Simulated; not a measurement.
# Sb3Au: one candidate of a structure search, part 3 of 3

Aim: relax a trial structure of Sb3Au and see where it ends.

DFT PBE, scalar-relativistic, plane waves, PAW.

### Step 4. Relaxation on the finer mesh

The end of the coarse run is made exact in the group found at a tolerance of 0.06 Å and reduced to its primitive cell.

Contents of input.yaml:

```yaml
crystal:
  lattice:
    - [5.495244946, 0.0, 0.0]
    - [-2.747622473, 4.7590217233, 0.0]
    - [0.0, 0.0, 5.3062497974]
  atoms:
    - { symbol: Sb, position: [0.3333333333, 0.6666666667, 0.0] }
    - { symbol: Sb, position: [0.6666666667, 0.3333333333, 0.0] }
    - { symbol: Sb, position: [0.0, 0.0, 0.0] }
    - { symbol: Au, position: [0.0, 0.0, 0.5] }
basis:
  ecutwfc: 420
kpoints:
  mp_grid: { grid: [12, 12, 10] }
hamiltonian:
  xc: pbe
scf:
  occupations: { method: gaussian, width: 0.1 }
output:
  forces: true
  stress: true
  eigenvalues: true
relax:
  adjacent_minimum: "off"
  f_tol: 0.01
  max_steps: 80
  cell: { stress_tol: 0.05 }
```

Command:

```sh
$ dft run input.yaml --threads 1 --pin off --max-ram 2560MiB --backend cpu --events-out ev --progress --plain --runs-dir out
```

Standard output (excerpt; [...] marks lines left out):

```text
Warning: RAYON_NUM_THREADS=1 ignored (pool sized by the plan → 1); use --threads N
[...]
Pseudopotentials: kind: paw
Pseudopotential: Sb, paw, valence charge 15, recommended cutoff 420 eV (normal), Sb.paw
Pseudopotential: Au, paw, valence charge 19, recommended cutoff 420 eV (normal), Au.paw
Functional definition: PBE
[...]
Crystal: 4 atoms, lattice volume = 138.769 Å³
[...]
  cell:  # Å, volume = 139.1512 Å³
    - [5.525821697657189, 0.0, 0.0]
    - [-2.7629108488285943, 4.785501966954379, 0.0]
    - [0.0, 0.0, 5.262141565295588]
  atoms:
    - { symbol: Sb, position: [0.33333333333333326, 0.6666666666666666, 0.0] }
    - { symbol: Sb, position: [0.6666666666666669, 0.33333333333333326, 0.0] }
    - { symbol: Sb, position: [-1.0621498504988675e-35, -1.6862095968933158e-35, 0.0] }
    - { symbol: Au, position: [3.704418870778133e-35, 8.431047984466577e-35, 0.49999999999999994] }
```

Run time: 44 s. Hardware: 1 thread of AMD EPYC 9R45 (Zen 5), shared host; peak memory 0.77 GiB.

The steps of the relaxation:

```
step  E - E(step 1) (eV/cell)  largest force component (eV/Å)  pressure (GPa)  volume (Å³)
   1                   0.0000                          0.0000            0.17       138.77
   2                  -0.0052                          0.0000           -0.07       139.44
   3                  -0.0053                          0.0000            0.02       139.15
   4                  -0.0053                          0.0000            0.02       139.15
```

Step 1 is the start. Step 4 repeats the geometry before it on a plane-wave basis chosen anew for that cell, so its energy need not be comparable with the rows above.

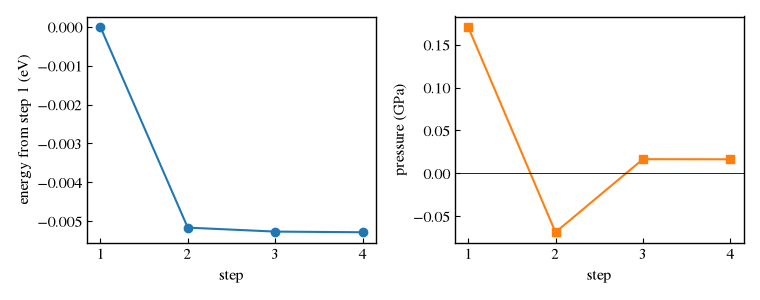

Energy and pressure along the relaxation.

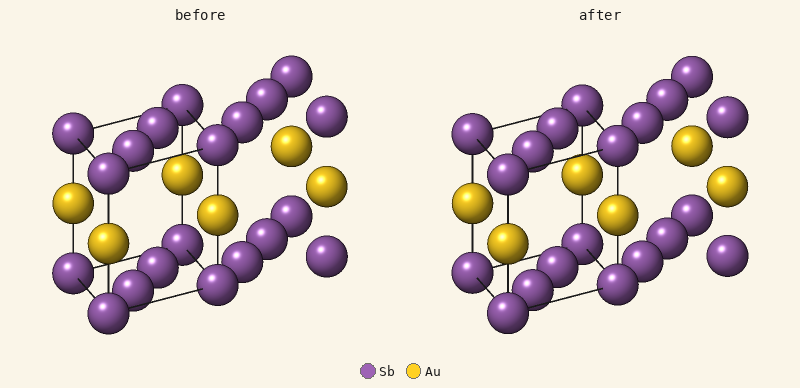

The structure before (left) and after (right) the relaxation, drawn at the same scale. The change is too small to see at this scale.

|  | before | after | change |
| --- | --- | --- | --- |
| a (Å) | 5.495 | 5.526 | +0.6 % |
| b (Å) | 5.495 | 5.526 | +0.6 % |
| c (Å) | 5.306 | 5.262 | -0.8 % |
| volume (Å³/atom) | 34.69 | 34.79 | +0.3 % |
| shortest distance (Å) | 2.653 | 2.631 | -0.8 % |
| space group (0.01 Å) | P6/mmm | P6/mmm | same |

The run keeps the 24 symmetry operations of the start, so it could not have lowered the symmetry.

### Step 5. Changed: ecutwfc 250 eV, basis.precision f64, eigensolver.kind davidson

Contents of input.yaml:

```yaml
crystal:
  lattice:
    - [5.5258216977, 0.0, 0.0]
    - [-2.7629108488, 4.785501967, 0.0]
    - [0.0, 0.0, 5.2621415653]
  atoms:
    - { symbol: Sb, position: [0.3333333333, 0.6666666667, 0.0] }
    - { symbol: Sb, position: [0.6666666667, 0.3333333333, 0.0] }
    - { symbol: Sb, position: [0.0, 0.0, 0.0] }
    - { symbol: Au, position: [0.0, 0.0, 0.5] }
basis:
  ecutwfc: "250 eV"
  precision: f64
kpoints:
  mp_grid: { grid: [12, 12, 10] }
hamiltonian:
  xc: pbe
scf:
  occupations: { method: gaussian, width: 0.1 }
  eigensolver: { kind: davidson }
output:
  forces: true
  eigenvalues: true
  stress: true
```

Command:

```sh
$ dft run input.yaml --threads 1 --pin off --max-ram 2560MiB --backend cpu --events-out ev --progress --plain --runs-dir out
```

Standard output (excerpt; [...] marks lines left out):

```text
Warning: basis.ecutwfc = 250 eV is below the records' recommended 420 eV, and the density's cutoff is lower with it unless basis.ecutrho_ratio is high enough to keep the records' density cutoff: compare with a run at a higher cutoff
Warning: RAYON_NUM_THREADS=1 ignored (pool sized by the plan → 1); use --threads N
[...]
[... 4 set-up lines as earlier in the session ...]
[...]
E sigma→0 (E₀):  -32595.967328 eV
Entropy (-TS):   -0.016136 eV (-4.034 meV/atom)
Fermi energy:    7.703099 eV
[...]
--- Forces (eV/Å), atoms counted from 1 ---
  atom   1  Sb    -0.00000000    -0.00000000     0.00000000
  atom   2  Sb     0.00000000     0.00000000    -0.00000000
  atom   3  Sb    -0.00000000     0.00000000     0.00000000
  atom   4  Au     0.00000000     0.00000000     0.00000000
[...]
--- Stress (GPa, compression-positive) ---
        0.016827      -0.000000      -0.000000
        0.000000       0.016827      -0.000000
       -0.000000      -0.000000      -0.559758
  P = ⅓ Tr σ = -0.1754 GPa (-1.754 kbar)
--- Band table (eV; the first three rows and the last of 114) ---
[...]
```

Run time: 8.2 s. Hardware: 1 thread of AMD EPYC 9R45 (Zen 5), shared host; peak memory 0.51 GiB.

```
    run     ending  energy change  pressure (GPa)  gap (eV)  force (eV/Å)  cycles   time
 step 4  converged              0             0.0      0.00          0.00       -   44 s
variant  converged  +1.16 eV/atom            -0.2      0.00          0.00       7  8.2 s
```

Changing the cutoff, arithmetic precision and solver moves the energy by +1.16 eV/atom. The lower cutoff gives the higher energy: the smaller basis describes the state less well. The log warns that the cutoff is under what these potentials recommend, so the shift is basis error. These settings are too coarse to quote as the system's properties.

### Step 6. Outcome

The summary covers parts 1 to 3. Changes of volume or cell count from the first structure of part 1.

| quantity | value |
| --- | --- |
| symmetry at the end (tolerance 0.05 Å) | space group P6/mmm (No. 191) |
| conventional cell | a = 5.526 Å, b = 5.526 Å, c = 5.262 Å, α = 90.00°, β = 90.00°, γ = 120.00° |
| volume | 34.79 Å³/atom |
| energy over the elements | +0.55 eV/atom |
| gap on the mesh | none (metal) |

In words: The space group P6/mmm (No. 191) is kept, and the volume per atom grows by 8.5 % from the first guess. With a positive formation energy it can't be a ground state. No finished test with a distortion of lower symmetry is shown, so the end may be a saddle point. Spin-orbit coupling is left out for Au, Sb.
